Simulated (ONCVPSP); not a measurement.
# An ONCV potential for Se, from input to tests

Aim: build the potential from the settings below, then test how well it stands in for the atom: other configurations, scattering, ghost states and the plane-wave cutoff that it needs.

Method: ONCVPSP 4.0.1.1 (patched build), PBE, scalar-relativistic.

## (1) Settings

Typed settings, in words:

```json
{
 "element": "selenium (Se, Z = 34)",
 "type": "optimised norm-conserving Vanderbilt (ONCV)",
 "frozen core": "[Ar]",
 "valence charge": "16",
 "reference configuration": "3d10 4s1.5 4p4.5",
 "partial waves": "4s: rc 1.60 bohr, ncon 4, nbas 8, qcut 3.3 1/bohr, 2 projectors, debl 1.5 Ha; 4p: rc 1.35 bohr, ncon 4, nbas 7, qcut 7 1/bohr, 2 projectors, debl 3.7 Ha; 3d: rc 0.55 bohr, ncon 4, nbas 9, qcut 19.7 1/bohr, 2 projectors, debl 1.2 Ha",
 "local potential": "polynomial inside 0.45 bohr (lpopt 5, dvloc0 3 Ha)",
 "core correction": "Teter function, fcfact 3.75, rcfact 1.05"
}
```

## (2) Generation

Input file Se.dat:

```
# ATOM AND REFERENCE CONFIGURATION
# atsym  z   nc   nv     iexc    psfile
  Se 34.00    5    3        4      upf
#
#   n    l    f
    1    0    2.00
    2    0    2.00
    2    1    6.00
    3    0    2.00
    3    1    6.00
    3    2   10.00
    4    0    1.50
    4    1    4.50
#
# PSEUDOPOTENTIAL AND OPTIMIZATION
# lmax
    2
#
#   l,   rc,      ep,       ncon, nbas, qcut
    0    1.60    0.00    4    8    3.30
    1    1.35    0.00    4    7    7.00
    2    0.55    0.00    4    9   19.70
#
# LOCAL POTENTIAL
# lloc, lpopt,  rc(5),   dvloc0
    4    5    0.45    3.00
#
# VANDERBILT-KLEINMAN-BYLANDER PROJECTORs
# l, nproj, debl
    0    2    1.50
    1    2    3.70
    2    2    1.20
#
# MODEL CORE CHARGE
# icmod, fcfact, rcfact
    3    3.75    1.05
#
# LOG DERIVATIVE ANALYSIS
# epsh1, epsh2, depsh
   -3.00    5.00    0.02
#
# OUTPUT GRID
# rlmax, drl
    6.00    0.01
#
# TEST CONFIGURATIONS
# ncnf
    4
# nvcnf
#   n    l    f
    3
    3    2   10.00
    4    0    2.00
    4    1    4.00
#
    3
    3    2   10.00
    4    0    2.00
    4    1    3.00
#
    3
    3    2   10.00
    4    0    2.00
    4    1    2.00
#
    3
    3    2    9.00
    4    0    2.00
    4    1    5.00
#
```

The run is started by

```sh
oncvpsp.x < Se.dat > Se.out
```

What the program wrote to Se.out (without the consistency checks and plot data):

```text
ONCVPSP  (Optimized Norm-Conservinng Vanderbilt PSeudopotential)
scalar-relativistic version 4.0.1.1, modified

#   n    l    f        energy (Ha)
    1    0    2.00    -4.5958626E+02
    2    0    2.00    -5.9093438E+01
    2    1    6.00    -5.1979217E+01
    3    0    2.00    -7.8768673E+00
    3    1    6.00    -5.6521696E+00
    3    2   10.00    -1.9818995E+00
    4    0    1.50    -6.5074975E-01
    4    1    4.50    -2.5080195E-01

Reference configufation results
  iterations    24
  all-electron total energy (Ha)   -2.42976450D+03

Begin loop to  construct optimized pseudo wave functions
and semi-local pseudopoentials for all angular momenta

   Wellstate for l =  0  n =  5
     eigenvalue =   0.8493
     asymptotic potential =   1.3493
     half-point radius =  3.1045

Calculating optimized projector #   1

 for l=   0

    Fraction of norm inside rc  0.433438
    Optimizing pswf for qcut=   3.29 a_B^-1,  ecut=   5.42 Ha
    Residual kinetic energy error=  2.46D-02 Ha

    Energy error per electron        Cutoff
         Ha          eV             Ha
         0.01000     0.27211        8.14
         0.00100     0.02721       56.57
         0.00010     0.00272       69.14
         0.00001     0.00027       92.15

Calculating optimized projector #   2

 for l=   0

    Fraction of norm inside rc  0.168288
    Optimizing pswf for qcut=   3.29 a_B^-1,  ecut=   5.42 Ha
    Residual kinetic energy error=  4.09D-02 Ha

    Energy error per electron        Cutoff
         Ha          eV             Ha
         0.01000     0.27211        7.62
         0.00100     0.02721       31.96
         0.00010     0.00272       83.25
         0.00001     0.00027       99.41

   Wellstate for l =  1  n =  6
     eigenvalue =   3.4492
     asymptotic potential =   3.9492
     half-point radius =  3.0458

Calculating optimized projector #   1

 for l=   1

    Fraction of norm inside rc  0.131911
    Optimizing pswf for qcut=   7.01 a_B^-1,  ecut=  24.59 Ha
    Residual kinetic energy error=  6.87D-04 Ha

    Energy error per electron        Cutoff
         Ha          eV             Ha
         0.01000     0.27211        3.09
         0.00100     0.02721       22.52
         0.00010     0.00272       72.87
         0.00001     0.00027       90.09

Calculating optimized projector #   2

 for l=   1

    Fraction of norm inside rc  0.094436
    Optimizing pswf for qcut=   7.01 a_B^-1,  ecut=  24.59 Ha
    Residual kinetic energy error=  1.72D-02 Ha

    Energy error per electron        Cutoff
         Ha          eV             Ha
         0.01000     0.27211       27.59
         0.00100     0.02721       92.28
         0.00010     0.00272      112.70
         0.00001     0.00027      149.80

WARNING wellstate: negative energy specified for n= 4 l=  2
WARNING scattering state with energy  0.25000000
WARNING will be used for the first projector

   Wellstate for l =  2  n =  4
     eigenvalue =   0.2500
     asymptotic potential =   0.7500
     half-point radius =  6.1366

Calculating optimized projector #   1

 for l=   2

    Fraction of norm inside rc  0.478461
    Optimizing pswf for qcut=  19.70 a_B^-1,  ecut= 194.10 Ha
    Residual kinetic energy error=  6.44D-03 Ha

    Energy error per electron        Cutoff
         Ha          eV             Ha
         0.01000     0.27211      184.87
         0.00100     0.02721      664.84
         0.00010     0.00272     1027.42
         0.00001     0.00027     1348.67

Calculating optimized projector #   2

 for l=   2

    Fraction of norm inside rc  0.011657
    Optimizing pswf for qcut=  19.70 a_B^-1,  ecut= 194.10 Ha
    Residual kinetic energy error=  2.08D-04 Ha

    Energy error per electron        Cutoff
         Ha          eV             Ha
         0.01000     0.27211      122.16
         0.00100     0.02721      168.15
         0.00010     0.00272      209.58
         0.00001     0.00027      699.72

Construct Vanderbilt / Kleinmman-Bylander projectors

B matrix Hermiticity error, ll=   0
   1   2    1.2867E-04

  Orthonormal projector coefficients  2.2225E+01  3.1116E+00

B matrix Hermiticity error, ll=   1
   1   2   -2.2155E-04

  Orthonormal projector coefficients -2.3928E+02  7.3049E+00

B matrix Hermiticity error, ll=   2
   1   2    2.2186E-04

  Orthonormal projector coefficients -1.1048E+02 -1.3955E+01

Model core correction analysis
  based on d2Exc/dn_idn_j

d2excae - all-electron derivatives

   -3.856257D-02   -5.906358D-03   -3.119928D-03
   -5.906096D-03   -3.107935D-02   -2.456833D-02
   -3.119874D-03   -2.456844D-02   -2.421140D-02

d2excps - pseudofunction derivatives with no core correction

   -6.215169D-02   -7.001289D-03   -3.189747D-03
   -7.001007D-03   -3.147288D-02   -2.491181D-02
   -3.189733D-03   -2.491229D-02   -2.438980D-02

rms 2nd derivative error    7.883012E-03

rmatch, rhocmatch    0.6535   28.9612

Teter function model core charge with specified parameters

d2excps - pseudofunction derivatives with core correction

   -5.343204D-02   -6.789586D-03   -3.140298D-03
   -6.789282D-03   -3.143722D-02   -2.489589D-02
   -3.140277D-03   -2.489637D-02   -2.438236D-02

rms 2nd derivative error    4.978108E-03

Pseudoatom total energy -131.420313

Diagnostic tests using Vanderbilt-Kleinman-Bylander pseudopotentials
  1 or more projectors used as specified by nproj input data

   l    rcore       rmatch      e in        delta e   norm test  slope test

   0   1.6031557   1.6518310  -0.6507498  -0.0000050   1.0000508   1.0000781
   0   1.6031557   1.6518310   0.8492503   0.0000014   1.0002122   1.0002122

   1   1.3559143   1.3970828  -0.2508019   0.0000073   1.0000629   1.0000505
run_diag: lschvkbbe ERROR   2   2   1  60  3.44919805E+00  3.05427824E+00
   1   1.3559143   1.3970828   3.4491980  -0.3949198   0.0658130   0.0898700

   2   0.5527581   0.5695411  -1.9818995   0.0000995   1.0003222   1.0002279
   2   0.5527581   0.5695411   0.2500000  -0.0000828   1.0007262   1.0007262

 Testing for bound ghosts
   n   l    E NL Schr. Eq   E Basis Diag.   E Cutoff

       0                      -22.344046    101.53  WARNING - GHOST(-)
   1   0       -0.650755       -0.647832    101.53

       1                     -220.202128    119.38  WARNING - GHOST(-)
       1                       -3.467460    119.38  WARNING - GHOST(-)
   2   1       -0.250795       -0.198734    119.38

   3   2       -1.981800       -1.903308   1447.93

 Testing for highly-localized positive-energy ghosts
       l    <radius>/rc     E Basis Diag.   E Cutoff

Test configuration 0

   n   l     f        eae           eps        diff
   1   0  2.0000 -459.58626147
   2   0  2.0000  -59.09343843
   2   1  6.0000  -51.97921678
   3   0  2.0000   -7.87686731
   3   1  6.0000   -5.65216962
   3   2 10.0000   -1.98189950   -1.98179996    9.95D-05
   4   0  1.5000   -0.65074975   -0.65075476   -5.01D-06
   4   1  4.5000   -0.25080195   -0.25079467    7.27D-06

    Total energies and differences
      AE_ref= -2.42976450D+03  AE_tst= -2.42976450D+03  dif=  0.00D+00
      PS_ref= -1.31420313D+02  PS_tst= -1.31420313D+02  dif=  2.27D-13
      PSP excitation error= -2.27D-13

Test configuration 1

   n   l     f        eae           eps        diff
   1   0  2.0000 -459.55540933
   2   0  2.0000  -59.06346228
   2   1  6.0000  -51.94933099
   3   0  2.0000   -7.84646070
   3   1  6.0000   -5.62191104
   3   2 10.0000   -1.95230395   -1.95027175    2.03D-03
   4   0  2.0000   -0.63530042   -0.63514854    1.52D-04
   4   1  4.0000   -0.23929200   -0.23929646   -4.46D-06

    Total energies and differences
      AE_ref= -2.42976450D+03  AE_tst= -2.42996348D+03  dif= -1.99D-01
      PS_ref= -1.31420313D+02  PS_tst= -1.31619273D+02  dif= -1.99D-01
      PSP excitation error= -2.22D-05

Test configuration 2

   n   l     f        eae           eps        diff
   1   0  2.0000 -459.94626711
   2   0  2.0000  -59.45124352
   2   1  6.0000  -52.33751397
   3   0  2.0000   -8.23244357
   3   1  6.0000   -6.00783338
   3   2 10.0000   -2.33760164   -2.33359275    4.01D-03
   4   0  2.0000   -0.98705246   -0.98690912    1.43D-04
   4   1  3.0000   -0.56618812   -0.56623589   -4.78D-05

    Total energies and differences
      AE_ref= -2.42976450D+03  AE_tst= -2.42956493D+03  dif=  2.00D-01
      PS_ref= -1.31420313D+02  PS_tst= -1.31220634D+02  dif=  2.00D-01
      PSP excitation error= -1.11D-04

Test configuration 3

   n   l     f        eae           eps        diff
   1   0  2.0000 -460.40626776
   2   0  2.0000  -59.90500246
   2   1  6.0000  -52.79205652
   3   0  2.0000   -8.68249154
   3   1  6.0000   -6.45771085
   3   2 10.0000   -2.78616712   -2.77826260    7.90D-03
   4   0  2.0000   -1.38307407   -1.38287044    2.04D-04
   4   1  2.0000   -0.93578866   -0.93581112   -2.25D-05

    Total energies and differences
      AE_ref= -2.42976450D+03  AE_tst= -2.42881713D+03  dif=  9.47D-01
      PS_ref= -1.31420313D+02  PS_tst= -1.30472675D+02  dif=  9.48D-01
      PSP excitation error= -2.77D-04

Test configuration 4

   n   l     f        eae           eps        diff
   1   0  2.0000 -460.07037190
   2   0  2.0000  -59.63495537
   2   1  6.0000  -52.51654875
   3   0  2.0000   -8.29030656
   3   1  6.0000   -6.05702329
   3   2  9.0000   -2.37552695   -2.43054910   -5.50D-02
   4   0  2.0000   -0.71757610   -0.72218416   -4.61D-03
   4   1  5.0000   -0.28644494   -0.28479297    1.65D-03

    Total energies and differences
      AE_ref= -2.42976450D+03  AE_tst= -2.42806456D+03  dif=  1.70D+00
      PS_ref= -1.31420313D+02  PS_tst= -1.29694608D+02  dif=  1.73D+00
      PSP excitation error= -2.58D-02
```

Wall time 6.4 s (1 thread of Neoverse-N1, shared host).

The projector energies used in the d channel were -1.982, 0.250 Ha; the program set a typed value aside.

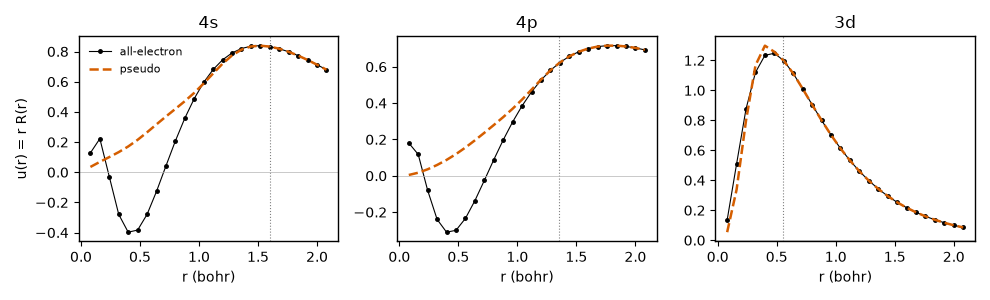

All-electron and pseudo partial waves (4s, 4p, 3d), with the matching radii dotted. The curves join 26 sampled radii, too few to resolve the innermost nodes.

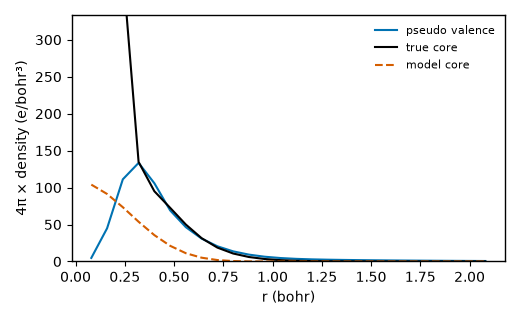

Valence density, true core and model core. The true core is left out near the nucleus, where the program caps it.

## (3) The configuration tests of the same run

Excitation and ionisation energies from 3d10 4s1.5 4p4.5, with the error of the potential.

```tsv
valence configuration	charge	ΔE all-electron (eV)	error AE − PS (meV)
3d10 4s2 4p4	0	-5.415	-0.6
3d10 4s2 4p3	+1	5.431	-3.0
3d10 4s2 4p2	+2	25.779	-7.5
3d9 4s2 4p5	0	46.257	-702
```

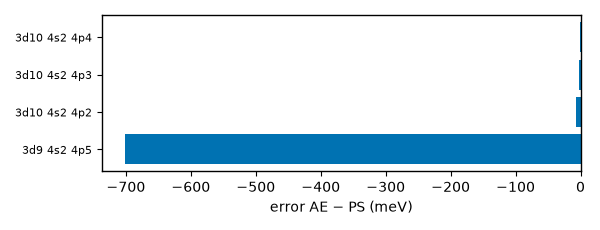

Error of the potential in each test configuration.

## (4) Scattering by logarithmic derivatives

Taken from the files of the generation run. The phase is arctan(r·R′/R) of the radial function R, unwrapped, with energies in Ha. A pole is an energy at which the radial function vanishes at the test radius. The pseudo phase is shifted by a multiple of π to meet the all-electron one at the reference energy. Levels narrower than the energy grid can be missing from the poles. The last column is the largest difference on the grid between −0.5 and +0.5 Ha.

| channel | radius (bohr) | reference (Ha) | poles AE | poles PS | window around the reference with phases within 0.05 rad (Ha) | largest difference near zero (rad) |
| --- | --- | --- | --- | --- | --- | --- |
| s | 1.62 | -0.65 | 1.99 | 1.99 | below 4.4 | 0.000 |
| p | 1.37 | -0.25 | none | none | above -2.7 | 0.001 |
| d | 0.56 | -1.98 | none | none | the whole range | 0.000 |

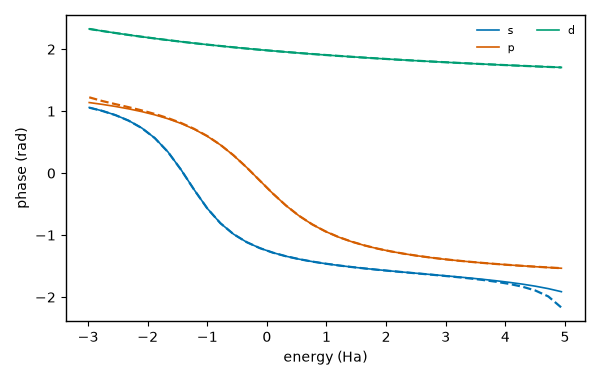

All-electron (solid) and pseudo (dashed) phases against energy.

## (5) Plane-wave cutoff and ghosts

Read off the output, the cutoffs (Ha) at which the residual kinetic energy of the hardest occupied pseudo-wave falls to 1 and 0.1 mHa per electron: 665 Ha and 1027 Ha.

The program's own ghost test: GHOST(-) flagged for s at -608.0 eV, p at -5992.0 eV, p at -94.4 eV; no localised positive-energy state flagged.

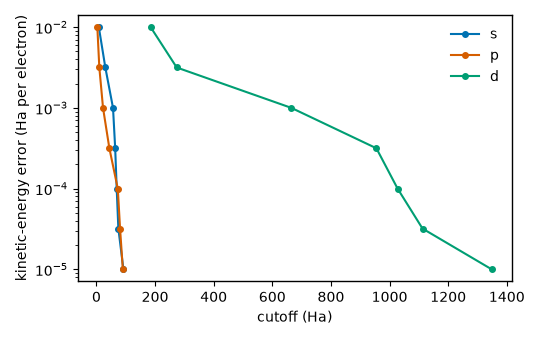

Convergence profile of the first projector's wave in each channel.

## (6) What came out

| quantity | value |
| --- | --- |
| cutoffs for 1 and 0.1 mHa per electron, occupied waves | 665 Ha and 1027 Ha |
| bound ghosts | s at -608.01 eV, p at -5992.01 eV, p at -94.35 eV |
| GHOST(+) flags | none at low energy |
| largest test error (AE − PS) | -702 meV, for 3d9 4s2 4p5 |
| largest phase difference near zero energy, channels read | 0.001 rad |
| rms error of d²Exc/dn², without and with the model core | 7.88 and 4.98 mHa |
| projector energies reset by the program | d: -1.982, 0.250 Ha |

**Reading.** A bound ghost (s, p) makes it unfit for use: electrons can fall into a state that the atom doesn't have. By total energies transferability is poor: the largest error is 702 meV on 46.3 eV, for 3d9 4s2 4p5. That test lies far up in energy; among those under 40 eV, nearer to bonding, the largest error is 7.5 meV. By its cutoff, 665 Ha for the looser tolerance, it is very hard. At the looser tolerance the 3d wave is the slowest; 4s needs 57 Ha. Near zero energy the phases of the channels with partial waves agree within 0.001 rad.
